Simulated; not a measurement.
## BNH6: molecular dynamics (part 1 of 3)

The run: molecular dynamics of BNH6. Method and program: RKS B3LYP/def2-SVP.

It belongs to a series of runs on one base structure; here: dynamics from the highest image of the converged band. Figures and captions count atoms from 1; the log counts them from 0 in places.

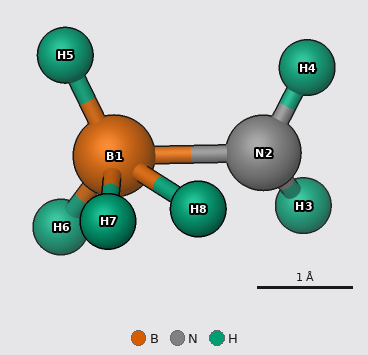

**Figure 1.** The structure as given in the input (ball-and-stick view, seen at a tilt; atoms are numbered from 1 in the order of the input). Bond lengths as drawn: B–H 1.21 to 1.40 Å, B–N 1.58 Å and H–N 1.01 Å.

## The input
```yaml
crystal:
  periodic: [false, false, false]
  atoms:
    - { symbol: B, position_ang: [0.003932, 0.078857, 0.296252] }
    - { symbol: "N", position_ang: [-0.063656, 0.295974, 1.85584] }
    - { symbol: H, position_ang: [-0.87689, -0.065769, 2.343332] }
    - { symbol: H, position_ang: [0.790135, 0.156122, 2.38619] }
    - { symbol: H, position_ang: [1.101125, -0.186981, -0.137475] }
    - { symbol: H, position_ang: [-0.968287, -0.45058, -0.189722] }
    - { symbol: H, position_ang: [-0.15547, 1.406928, -0.073697] }
    - { symbol: H, position_ang: [-0.17069, 1.320948, 0.919678] }
basis:
  gaussian: { orbitals: def2-SVP }
hamiltonian:
  xc: b3lyp
md:
  timestep: 0.5
  n_steps: 200
  ensemble: nve
  temperature: 100.0
  initial_velocities: maxwell_boltzmann
  seed: 4877
```

Machine: 1 thread of Arm Neoverse V1, 24 GiB of memory available, shared host.

Command:
```bash
dft run input.yaml --threads 1 --pin off --max-ram 2048MiB --backend cpu --events-out ev --progress --plain --runs-dir out
```

## Log
```
Engine: dft, aarch64-unknown-linux-gnu
Functional definition: B3LYP
  parameter a0 = 0.2
  parameter ax = 0.72
  parameter ac = 0.81
  exchange = (1 - a0 - ax)*slater_x + ax*b88_x + a0*exact_x
  correlation = (1 - ac)*vwn_rpa_c + ac*lyp_c
654 factors; integrals over basis functions are off by at most 6.0e-4 eV
mean field evaluation 1: about -2255.9652 eV, gradient 4.8e1 eV
mean field evaluation 2: about -2249.9300 eV, gradient 7.0e1 eV
mean field evaluation 4: about -2261.1306 eV, gradient 1.9e0 eV
mean field evaluation 8: about -2261.1393 eV, gradient 2.3e-2 eV
mean field -2261.13925649 eV, -83.0953350207 hartree, gradient 3.3e-5 eV, S^2 0.000000; 0 other end points of the search recorded, 0 dependent functions left out
the calculation of the forces begins
reference -2261.13947227 eV, -83.0953429505 hartree; 9, 9 occupied and 49, 49 virtual orbitals, 654 factors
md step     0: t =     0.00 fs  T =   100.0 K  F+E_penalty+E_count = -2261.13925649 eV  E_kin = 0.077556 eV  conserved = -2261.06170049 eV  (22 SCF iters)
these checks for a lower state are left out or cut short: starts, cluster_reference, orbital_swaps, neighbouring_geometries, increment
654 factors; integrals over basis functions are off by at most 6.0e-4 eV
mean field evaluation 16: about -2261.1399 eV, gradient 6.5e-4 eV
mean field -2261.13705134 eV, -83.0952539832 hartree, gradient 3.3e-5 eV, S^2 0.000000; 0 other end points of the search recorded, 0 dependent functions left out
the calculation of the forces begins
reference -2261.13726743 eV, -83.0952619241 hartree; 9, 9 occupied and 49, 49 virtual orbitals, 654 factors
md step     1: t =     0.50 fs  T =    97.2 K  F+E_penalty+E_count = -2261.13705134 eV  E_kin = 0.075401 eV  conserved = -2261.06164990 eV  (23 SCF iters)
[... from here on the SCF iterations and repeated set-up lines of each step are left out, up to the last step ...]
md step     2: t =     1.00 fs  T =    89.5 K  F+E_penalty+E_count = -2261.13092364 eV  E_kin = 0.069384 eV  conserved = -2261.06153996 eV  (23 SCF iters)
md step     3: t =     1.50 fs  T =    78.9 K  F+E_penalty+E_count = -2261.12256556 eV  E_kin = 0.061155 eV  conserved = -2261.06141032 eV  (23 SCF iters)
md step     4: t =     2.00 fs  T =    68.0 K  F+E_penalty+E_count = -2261.11399987 eV  E_kin = 0.052700 eV  conserved = -2261.06129989 eV  (23 SCF iters)
md step     5: t =     2.50 fs  T =    59.0 K  F+E_penalty+E_count = -2261.10696397 eV  E_kin = 0.045728 eV  conserved = -2261.06123590 eV  (21 SCF iters)
md step     6: t =     3.00 fs  T =    53.2 K  F+E_penalty+E_count = -2261.10247197 eV  E_kin = 0.041243 eV  conserved = -2261.06122890 eV  (21 SCF iters)
md step     7: t =     3.50 fs  T =    50.8 K  F+E_penalty+E_count = -2261.10064533 eV  E_kin = 0.039374 eV  conserved = -2261.06127124 eV  (23 SCF iters)
md step     8: t =     4.00 fs  T =    50.9 K  F+E_penalty+E_count = -2261.10083486 eV  E_kin = 0.039495 eV  conserved = -2261.06133952 eV  (23 SCF iters)
md step     9: t =     4.50 fs  T =    52.3 K  F+E_penalty+E_count = -2261.10199270 eV  E_kin = 0.040591 eV  conserved = -2261.06140121 eV  (23 SCF iters)
md step    10: t =     5.00 fs  T =    53.8 K  F+E_penalty+E_count = -2261.10318383 eV  E_kin = 0.041758 eV  conserved = -2261.06142591 eV  (24 SCF iters)
md step    11: t =     5.50 fs  T =    55.0 K  F+E_penalty+E_count = -2261.10405397 eV  E_kin = 0.042655 eV  conserved = -2261.06139939 eV  (25 SCF iters)
md step    12: t =     6.00 fs  T =    56.4 K  F+E_penalty+E_count = -2261.10504099 eV  E_kin = 0.043709 eV  conserved = -2261.06133244 eV  (23 SCF iters)
md step    13: t =     6.50 fs  T =    59.2 K  F+E_penalty+E_count = -2261.10720224 eV  E_kin = 0.045946 eV  conserved = -2261.06125594 eV  (22 SCF iters)
md step    14: t =     7.00 fs  T =    65.2 K  F+E_penalty+E_count = -2261.11174289 eV  E_kin = 0.050542 eV  conserved = -2261.06120051 eV  (22 SCF iters)
md step    15: t =     7.50 fs  T =    75.3 K  F+E_penalty+E_count = -2261.11955420 eV  E_kin = 0.058381 eV  conserved = -2261.06117351 eV  (22 SCF iters)
md step    16: t =     8.00 fs  T =    90.2 K  F+E_penalty+E_count = -2261.13110225 eV  E_kin = 0.069950 eV  conserved = -2261.06115254 eV  (22 SCF iters)
md step    17: t =     8.50 fs  T =   110.5 K  F+E_penalty+E_count = -2261.14676374 eV  E_kin = 0.085662 eV  conserved = -2261.06110179 eV  (22 SCF iters)
md step    18: t =     9.00 fs  T =   137.2 K  F+E_penalty+E_count = -2261.16736913 eV  E_kin = 0.106371 eV  conserved = -2261.06099829 eV  (22 SCF iters)
md step    19: t =     9.50 fs  T =   172.4 K  F+E_penalty+E_count = -2261.19456706 eV  E_kin = 0.133719 eV  conserved = -2261.06084822 eV  (22 SCF iters)
md step    20: t =    10.00 fs  T =   219.3 K  F+E_penalty+E_count = -2261.23076053 eV  E_kin = 0.170074 eV  conserved = -2261.06068629 eV  (22 SCF iters)
md step    21: t =    10.50 fs  T =   281.2 K  F+E_penalty+E_count = -2261.27861581 eV  E_kin = 0.218050 eV  conserved = -2261.06056593 eV  (22 SCF iters)
md step    22: t =    11.00 fs  T =   360.7 K  F+E_penalty+E_count = -2261.34029033 eV  E_kin = 0.279739 eV  conserved = -2261.06055182 eV  (23 SCF iters)
md step    23: t =    11.50 fs  T =   458.8 K  F+E_penalty+E_count = -2261.41650715 eV  E_kin = 0.355790 eV  conserved = -2261.06071745 eV  (23 SCF iters)
md step    24: t =    12.00 fs  T =   573.0 K  F+E_penalty+E_count = -2261.50554592 eV  E_kin = 0.444412 eV  conserved = -2261.06113356 eV  (21 SCF iters)
md step    25: t =    12.50 fs  T =   697.0 K  F+E_penalty+E_count = -2261.60235739 eV  E_kin = 0.540538 eV  conserved = -2261.06181946 eV  (22 SCF iters)
md step    26: t =    13.00 fs  T =   819.9 K  F+E_penalty+E_count = -2261.69852474 eV  E_kin = 0.635888 eV  conserved = -2261.06263710 eV  (22 SCF iters)
md step    27: t =    13.50 fs  T =   930.1 K  F+E_penalty+E_count = -2261.78451381 eV  E_kin = 0.721327 eV  conserved = -2261.06318709 eV  (22 SCF iters)
md step    28: t =    14.00 fs  T =  1021.8 K  F+E_penalty+E_count = -2261.85538181 eV  E_kin = 0.792452 eV  conserved = -2261.06292955 eV  (22 SCF iters)
md step    29: t =    14.50 fs  T =  1103.7 K  F+E_penalty+E_count = -2261.91772621 eV  E_kin = 0.855960 eV  conserved = -2261.06176576 eV  (22 SCF iters)
md step    30: t =    15.00 fs  T =  1198.0 K  F+E_penalty+E_count = -2261.98978036 eV  E_kin = 0.929135 eV  conserved = -2261.06064531 eV  (22 SCF iters)
md step    31: t =    15.50 fs  T =  1323.7 K  F+E_penalty+E_count = -2262.08757644 eV  E_kin = 1.026609 eV  conserved = -2261.06096741 eV  (21 SCF iters)
md step    32: t =    16.00 fs  T =  1474.5 K  F+E_penalty+E_count = -2262.20644110 eV  E_kin = 1.143547 eV  conserved = -2261.06289407 eV  (21 SCF iters)
md step    33: t =    16.50 fs  T =  1617.6 K  F+E_penalty+E_count = -2262.31955758 eV  E_kin = 1.254526 eV  conserved = -2261.06503161 eV  (21 SCF iters)
md step    34: t =    17.00 fs  T =  1716.2 K  F+E_penalty+E_count = -2262.39707360 eV  E_kin = 1.331024 eV  conserved = -2261.06604915 eV  (22 SCF iters)
md step    35: t =    17.50 fs  T =  1752.1 K  F+E_penalty+E_count = -2262.42466660 eV  E_kin = 1.358879 eV  conserved = -2261.06578805 eV  (22 SCF iters)
md step    36: t =    18.00 fs  T =  1729.9 K  F+E_penalty+E_count = -2262.40644051 eV  E_kin = 1.341606 eV  conserved = -2261.06483444 eV  (22 SCF iters)
md step    37: t =    18.50 fs  T =  1667.5 K  F+E_penalty+E_count = -2262.35697883 eV  E_kin = 1.293211 eV  conserved = -2261.06376811 eV  (22 SCF iters)
md step    38: t =    19.00 fs  T =  1585.9 K  F+E_penalty+E_count = -2262.29285277 eV  E_kin = 1.229967 eV  conserved = -2261.06288574 eV  (22 SCF iters)
md step    39: t =    19.50 fs  T =  1503.1 K  F+E_penalty+E_count = -2262.22801639 eV  E_kin = 1.165764 eV  conserved = -2261.06225222 eV  (21 SCF iters)
md step    40: t =    20.00 fs  T =  1432.2 K  F+E_penalty+E_count = -2262.17260825 eV  E_kin = 1.110775 eV  conserved = -2261.06183324 eV  (22 SCF iters)
md step    41: t =    20.50 fs  T =  1381.8 K  F+E_penalty+E_count = -2262.13329781 eV  E_kin = 1.071706 eV  conserved = -2261.06159166 eV  (22 SCF iters)
md step    42: t =    21.00 fs  T =  1356.8 K  F+E_penalty+E_count = -2262.11377163 eV  E_kin = 1.052249 eV  conserved = -2261.06152285 eV  (22 SCF iters)
md step    43: t =    21.50 fs  T =  1357.9 K  F+E_penalty+E_count = -2262.11478916 eV  E_kin = 1.053134 eV  conserved = -2261.06165506 eV  (22 SCF iters)
md step    44: t =    22.00 fs  T =  1381.9 K  F+E_penalty+E_count = -2262.13377631 eV  E_kin = 1.071741 eV  conserved = -2261.06203518 eV  (21 SCF iters)
md step    45: t =    22.50 fs  T =  1420.3 K  F+E_penalty+E_count = -2262.16419794 eV  E_kin = 1.101500 eV  conserved = -2261.06269772 eV  (22 SCF iters)
md step    46: t =    23.00 fs  T =  1459.1 K  F+E_penalty+E_count = -2262.19520329 eV  E_kin = 1.131592 eV  conserved = -2261.06361161 eV  (22 SCF iters)
md step    47: t =    23.50 fs  T =  1480.0 K  F+E_penalty+E_count = -2262.21239082 eV  E_kin = 1.147797 eV  conserved = -2261.06459411 eV  (22 SCF iters)
md step    48: t =    24.00 fs  T =  1464.4 K  F+E_penalty+E_count = -2262.20097124 eV  E_kin = 1.135751 eV  conserved = -2261.06521981 eV  (21 SCF iters)
md step    49: t =    24.50 fs  T =  1402.4 K  F+E_penalty+E_count = -2262.15248193 eV  E_kin = 1.087616 eV  conserved = -2261.06486587 eV  (21 SCF iters)
md step    50: t =    25.00 fs  T =  1303.2 K  F+E_penalty+E_count = -2262.07387982 eV  E_kin = 1.010727 eV  conserved = -2261.06315242 eV  (22 SCF iters)
md step    51: t =    25.50 fs  T =  1200.9 K  F+E_penalty+E_count = -2261.99213597 eV  E_kin = 0.931408 eV  conserved = -2261.06072837 eV  (22 SCF iters)
md step    52: t =    26.00 fs  T =  1140.1 K  F+E_penalty+E_count = -2261.94360660 eV  E_kin = 0.884238 eV  conserved = -2261.05936830 eV  (22 SCF iters)
md step    53: t =    26.50 fs  T =  1144.9 K  F+E_penalty+E_count = -2261.94830375 eV  E_kin = 0.887923 eV  conserved = -2261.06038072 eV  (21 SCF iters)
md step    54: t =    27.00 fs  T =  1197.3 K  F+E_penalty+E_count = -2261.99154143 eV  E_kin = 0.928541 eV  conserved = -2261.06300060 eV  (21 SCF iters)
md step    55: t =    27.50 fs  T =  1249.6 K  F+E_penalty+E_count = -2262.03440888 eV  E_kin = 0.969148 eV  conserved = -2261.06526137 eV  (21 SCF iters)
md step    56: t =    28.00 fs  T =  1258.2 K  F+E_penalty+E_count = -2262.04179026 eV  E_kin = 0.975805 eV  conserved = -2261.06598522 eV  (22 SCF iters)
md step    57: t =    28.50 fs  T =  1206.0 K  F+E_penalty+E_count = -2262.00065459 eV  E_kin = 0.935360 eV  conserved = -2261.06529478 eV  (22 SCF iters)
md step    58: t =    29.00 fs  T =  1103.5 K  F+E_penalty+E_count = -2261.91974633 eV  E_kin = 0.855861 eV  conserved = -2261.06388560 eV  (22 SCF iters)
md step    59: t =    29.50 fs  T =   976.6 K  F+E_penalty+E_count = -2261.81980244 eV  E_kin = 0.757418 eV  conserved = -2261.06238408 eV  (22 SCF iters)
md step    60: t =    30.00 fs  T =   854.5 K  F+E_penalty+E_count = -2261.72385371 eV  E_kin = 0.662685 eV  conserved = -2261.06116910 eV  (22 SCF iters)
md step    61: t =    30.50 fs  T =   761.4 K  F+E_penalty+E_count = -2261.65092547 eV  E_kin = 0.590500 eV  conserved = -2261.06042550 eV  (22 SCF iters)
md step    62: t =    31.00 fs  T =   712.4 K  F+E_penalty+E_count = -2261.61275964 eV  E_kin = 0.552538 eV  conserved = -2261.06022175 eV  (21 SCF iters)
md step    63: t =    31.50 fs  T =   711.7 K  F+E_penalty+E_count = -2261.61250258 eV  E_kin = 0.551945 eV  conserved = -2261.06055803 eV  (22 SCF iters)
md step    64: t =    32.00 fs  T =   752.0 K  F+E_penalty+E_count = -2261.64463347 eV  E_kin = 0.583242 eV  conserved = -2261.06139132 eV  (22 SCF iters)
md step    65: t =    32.50 fs  T =   816.3 K  F+E_penalty+E_count = -2261.69576038 eV  E_kin = 0.633127 eV  conserved = -2261.06263318 eV  (22 SCF iters)
md step    66: t =    33.00 fs  T =   879.7 K  F+E_penalty+E_count = -2261.74635548 eV  E_kin = 0.682264 eV  conserved = -2261.06409125 eV  (22 SCF iters)
md step    67: t =    33.50 fs  T =   914.1 K  F+E_penalty+E_count = -2261.77431741 eV  E_kin = 0.708972 eV  conserved = -2261.06534544 eV  (22 SCF iters)
md step    68: t =    34.00 fs  T =   897.8 K  F+E_penalty+E_count = -2261.76201285 eV  E_kin = 0.696336 eV  conserved = -2261.06567679 eV  (22 SCF iters)
md step    69: t =    34.50 fs  T =   828.8 K  F+E_penalty+E_count = -2261.70719562 eV  E_kin = 0.642805 eV  conserved = -2261.06439019 eV  (22 SCF iters)
md step    70: t =    35.00 fs  T =   735.5 K  F+E_penalty+E_count = -2261.63216888 eV  E_kin = 0.570415 eV  conserved = -2261.06175344 eV  (22 SCF iters)
md step    71: t =    35.50 fs  T =   668.1 K  F+E_penalty+E_count = -2261.57780017 eV  E_kin = 0.518183 eV  conserved = -2261.05961720 eV  (22 SCF iters)
md step    72: t =    36.00 fs  T =   665.1 K  F+E_penalty+E_count = -2261.57574940 eV  E_kin = 0.515797 eV  conserved = -2261.05995206 eV  (22 SCF iters)
md step    73: t =    36.50 fs  T =   719.9 K  F+E_penalty+E_count = -2261.62073370 eV  E_kin = 0.558290 eV  conserved = -2261.06244345 eV  (22 SCF iters)
md step    74: t =    37.00 fs  T =   786.6 K  F+E_penalty+E_count = -2261.67494370 eV  E_kin = 0.610042 eV  conserved = -2261.06490154 eV  (21 SCF iters)
md step    75: t =    37.50 fs  T =   816.7 K  F+E_penalty+E_count = -2261.69920033 eV  E_kin = 0.633400 eV  conserved = -2261.06580044 eV  (21 SCF iters)
md step    76: t =    38.00 fs  T =   788.2 K  F+E_penalty+E_count = -2261.67647528 eV  E_kin = 0.611271 eV  conserved = -2261.06520419 eV  (21 SCF iters)
md step    77: t =    38.50 fs  T =   707.9 K  F+E_penalty+E_count = -2261.61290933 eV  E_kin = 0.549013 eV  conserved = -2261.06389676 eV  (21 SCF iters)
md step    78: t =    39.00 fs  T =   598.8 K  F+E_penalty+E_count = -2261.52695888 eV  E_kin = 0.464418 eV  conserved = -2261.06254084 eV  (21 SCF iters)
md step    79: t =    39.50 fs  T =   486.9 K  F+E_penalty+E_count = -2261.43911650 eV  E_kin = 0.377649 eV  conserved = -2261.06146790 eV  (21 SCF iters)
md step    80: t =    40.00 fs  T =   393.8 K  F+E_penalty+E_count = -2261.36620475 eV  E_kin = 0.305420 eV  conserved = -2261.06078511 eV  (22 SCF iters)
md step    81: t =    40.50 fs  T =   333.5 K  F+E_penalty+E_count = -2261.31917460 eV  E_kin = 0.258666 eV  conserved = -2261.06050843 eV  (22 SCF iters)
md step    82: t =    41.00 fs  T =   311.9 K  F+E_penalty+E_count = -2261.30253663 eV  E_kin = 0.241900 eV  conserved = -2261.06063669 eV  (22 SCF iters)
md step    83: t =    41.50 fs  T =   326.4 K  F+E_penalty+E_count = -2261.31429039 eV  E_kin = 0.253122 eV  conserved = -2261.06116850 eV  (22 SCF iters)
md step    84: t =    42.00 fs  T =   366.2 K  F+E_penalty+E_count = -2261.34608638 eV  E_kin = 0.284021 eV  conserved = -2261.06206579 eV  (22 SCF iters)
md step    85: t =    42.50 fs  T =   413.9 K  F+E_penalty+E_count = -2261.38417985 eV  E_kin = 0.321020 eV  conserved = -2261.06316027 eV  (22 SCF iters)
md step    86: t =    43.00 fs  T =   449.4 K  F+E_penalty+E_count = -2261.41255337 eV  E_kin = 0.348526 eV  conserved = -2261.06402784 eV  (21 SCF iters)
md step    87: t =    43.50 fs  T =   458.8 K  F+E_penalty+E_count = -2261.41982051 eV  E_kin = 0.355834 eV  conserved = -2261.06398606 eV  (21 SCF iters)
md step    88: t =    44.00 fs  T =   447.1 K  F+E_penalty+E_count = -2261.40930566 eV  E_kin = 0.346785 eV  conserved = -2261.06252073 eV  (21 SCF iters)
md step    89: t =    44.50 fs  T =   445.2 K  F+E_penalty+E_count = -2261.40540651 eV  E_kin = 0.345243 eV  conserved = -2261.06016387 eV  (21 SCF iters)
md step    90: t =    45.00 fs  T =   496.9 K  F+E_penalty+E_count = -2261.44413708 eV  E_kin = 0.385387 eV  conserved = -2261.05875026 eV  (21 SCF iters)
md step    91: t =    45.50 fs  T =   627.1 K  F+E_penalty+E_count = -2261.54616653 eV  E_kin = 0.486368 eV  conserved = -2261.05979902 eV  (21 SCF iters)
md step    92: t =    46.00 fs  T =   816.1 K  F+E_penalty+E_count = -2261.69563238 eV  E_kin = 0.632970 eV  conserved = -2261.06266243 eV  (21 SCF iters)
md step    93: t =    46.50 fs  T =  1010.9 K  F+E_penalty+E_count = -2261.84932065 eV  E_kin = 0.784004 eV  conserved = -2261.06531671 eV  (21 SCF iters)
md step    94: t =    47.00 fs  T =  1159.5 K  F+E_penalty+E_count = -2261.96575434 eV  E_kin = 0.899266 eV  conserved = -2261.06648831 eV  (21 SCF iters)
md step    95: t =    47.50 fs  T =  1236.3 K  F+E_penalty+E_count = -2262.02503217 eV  E_kin = 0.958799 eV  conserved = -2261.06623309 eV  (21 SCF iters)
md step    96: t =    48.00 fs  T =  1243.4 K  F+E_penalty+E_count = -2262.02955712 eV  E_kin = 0.964367 eV  conserved = -2261.06518985 eV  (21 SCF iters)
md step    97: t =    48.50 fs  T =  1200.6 K  F+E_penalty+E_count = -2261.99505316 eV  E_kin = 0.931121 eV  conserved = -2261.06393169 eV  (21 SCF iters)
md step    98: t =    49.00 fs  T =  1133.1 K  F+E_penalty+E_count = -2261.94157803 eV  E_kin = 0.878776 eV  conserved = -2261.06280200 eV  (22 SCF iters)
md step    99: t =    49.50 fs  T =  1064.7 K  F+E_penalty+E_count = -2261.88768212 eV  E_kin = 0.825705 eV  conserved = -2261.06197754 eV  (22 SCF iters)
md step   100: t =    50.00 fs  T =  1013.0 K  F+E_penalty+E_count = -2261.84718432 eV  E_kin = 0.785633 eV  conserved = -2261.06155111 eV  (22 SCF iters)
md step   101: t =    50.50 fs  T =   987.5 K  F+E_penalty+E_count = -2261.82742839 eV  E_kin = 0.765850 eV  conserved = -2261.06157849 eV  (21 SCF iters)
md step   102: t =    51.00 fs  T =   988.0 K  F+E_penalty+E_count = -2261.82832542 eV  E_kin = 0.766239 eV  conserved = -2261.06208599 eV  (21 SCF iters)
md step   103: t =    51.50 fs  T =  1004.5 K  F+E_penalty+E_count = -2261.84207221 eV  E_kin = 0.779035 eV  conserved = -2261.06303763 eV  (22 SCF iters)
md step   104: t =    52.00 fs  T =  1018.4 K  F+E_penalty+E_count = -2261.85406117 eV  E_kin = 0.789808 eV  conserved = -2261.06425360 eV  (21 SCF iters)
md step   105: t =    52.50 fs  T =  1006.9 K  F+E_penalty+E_count = -2261.84618045 eV  E_kin = 0.780879 eV  conserved = -2261.06530193 eV  (21 SCF iters)
md step   106: t =    53.00 fs  T =   952.1 K  F+E_penalty+E_count = -2261.80392010 eV  E_kin = 0.738434 eV  conserved = -2261.06548575 eV  (21 SCF iters)
```

Time and hardware: the B3LYP/def2-SVP dynamics run behind this (8 atoms in its input) needed 4 min on one thread of Arm Neoverse V1. The machine was shared, so the time is rough. The program was a development build.
